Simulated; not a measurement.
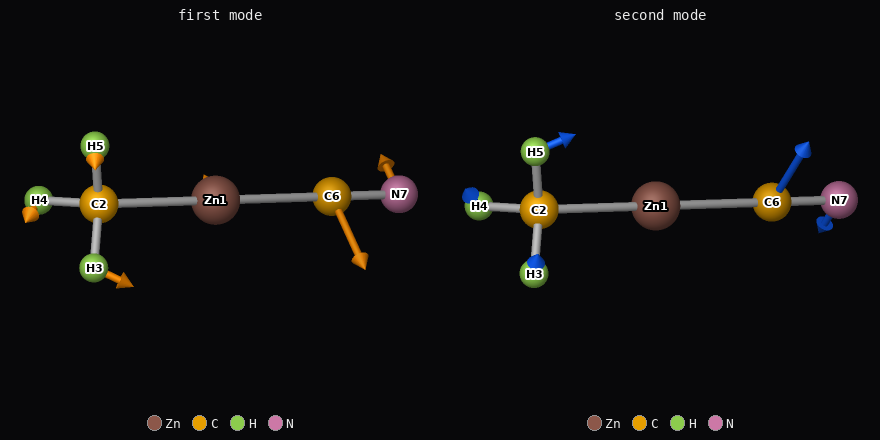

The system is C₂H₃NZn, charge +1, spin multiplicity 2; the picture shows the reference structure; its two panels give the patterns of the first and the second mode as arrows. The first coordinate is: normal mode 3 (276 cm⁻¹, of the parent); the second: normal mode 4 (276 cm⁻¹, of the parent). Nothing is relaxed (straight displacements along the two mass-weighted modes). Grid: 15 × 15 points. At 42 points there is no value. Points are written as (first, second). Energies are in kcal/mol, from the lowest grid point. Near the degeneracy a single determinant is a rough description. In part of the range the unrestricted reference is strongly spin-contaminated. Computed with UHF/def2-SVP.

Its coordinates:

```xyz
7

Zn    0.0010    0.0060   -0.5719
C    -0.0025   -0.0148    1.4059
H     0.7671    0.6492    1.8065
H     0.1905   -1.0201    1.7879
H    -0.9670    0.3139    1.8000
C     0.0045    0.0268   -2.5443
N     0.0065    0.0390   -3.6841
```

Range: normal mode 3 (276 cm⁻¹, of the parent) from −0.902 to 0.902 amu½·Å; normal mode 4 (276 cm⁻¹, of the parent) from −0.902 to 0.902 amu½·Å.

### Predict the map.

The lowest grid point is at (0.000 amu½·Å, 0.000 amu½·Å). No other kind of well shows on this grid. The highest grid point, (0.902 amu½·Å, 0.902 amu½·Å), lies 11.7 kcal/mol above the lowest.

```
second ↓, first →  −0.902  −0.773  −0.644  −0.516  −0.387  −0.258  −0.129  0.000  0.129  0.258  0.387  0.516  0.644  0.773  0.902
            0.902    11.7     9.9     8.4     7.2     6.2     5.6     5.2    5.1    5.2    5.6    6.2    7.2    8.4    9.9   11.7
            0.773     9.9       –     6.6       –     4.6       –     3.6      –    3.6      –    4.6      –    6.6      –    9.9
            0.644     8.4     6.6     5.2     4.1     3.2     2.6     2.3    2.2    2.3    2.6    3.2    4.1    5.2    6.6    8.4
            0.516     7.2       –     4.1       –     2.2       –     1.4      –    1.4      –    2.2      –    4.1      –    7.2
            0.387     6.2     4.6     3.2     2.2     1.5     1.0     0.7    0.6    0.7    1.0    1.5    2.2    3.2    4.6    6.2
            0.258     5.6       –     2.6       –     1.0     0.6     0.3      –    0.3      –    1.0      –    2.6      –    5.6
            0.129     5.2     3.6     2.3     1.4     0.7     0.3     0.1    0.1    0.1    0.3    0.7    1.4    2.3    3.6    5.2
            0.000     5.1       –     2.2       –     0.6       –     0.1    0.0    0.1      –    0.6    1.3    2.2    3.5    5.1
           −0.129     5.2     3.6     2.3     1.4     0.7     0.3     0.1    0.1    0.1    0.3    0.7    1.4    2.3    3.6    5.2
           −0.258     5.6       –     2.6       –     1.0       –     0.3      –    0.3      –    1.0      –    2.6      –    5.6
           −0.387     6.2     4.6     3.2     2.2     1.5     1.0     0.7    0.6    0.7    1.0    1.5    2.2    3.2    4.6    6.2
           −0.516     7.2     5.5     4.1     3.0     2.2       –     1.4      –    1.4      –    2.2      –    4.1      –    7.2
           −0.644     8.4     6.6     5.2     4.1     3.2     2.6     2.3    2.2    2.3    2.6    3.2    4.1    5.2    6.6    8.4
           −0.773     9.9       –     6.6       –     4.6       –     3.6      –    3.6    4.0    4.6      –    6.6      –    9.9
           −0.902    11.7     9.9     8.4     7.2     6.2     5.6     5.2    5.1    5.2    5.6    6.2    7.2    8.4    9.9   11.7
```

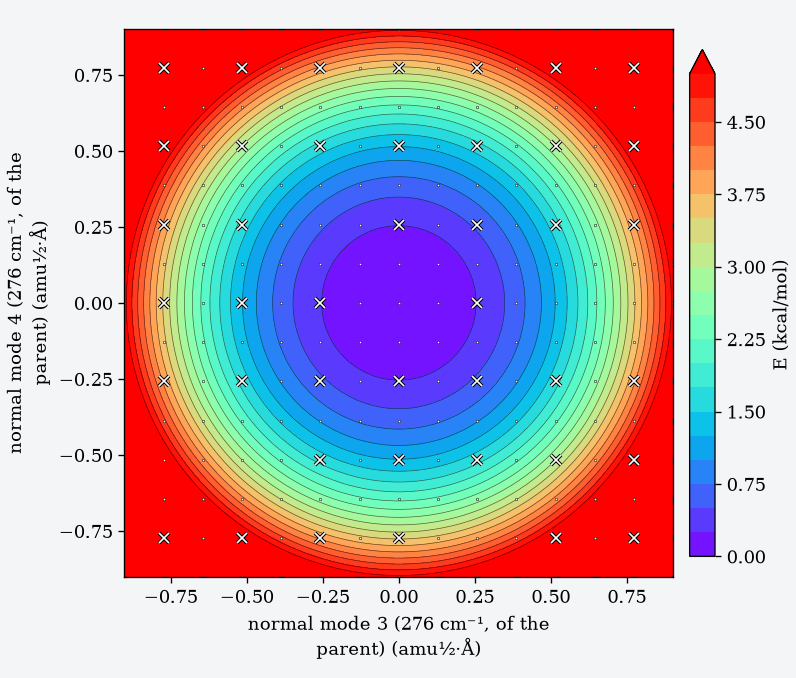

In the figure: filled contours, crosses at grid points without a value, dots at the grid points, one colour for all values above the top of the scale. Between grid points the surface is interpolated.

Time for the 183 points that were run: 71 min on 1 thread of Arm Neoverse N1 (shared host).
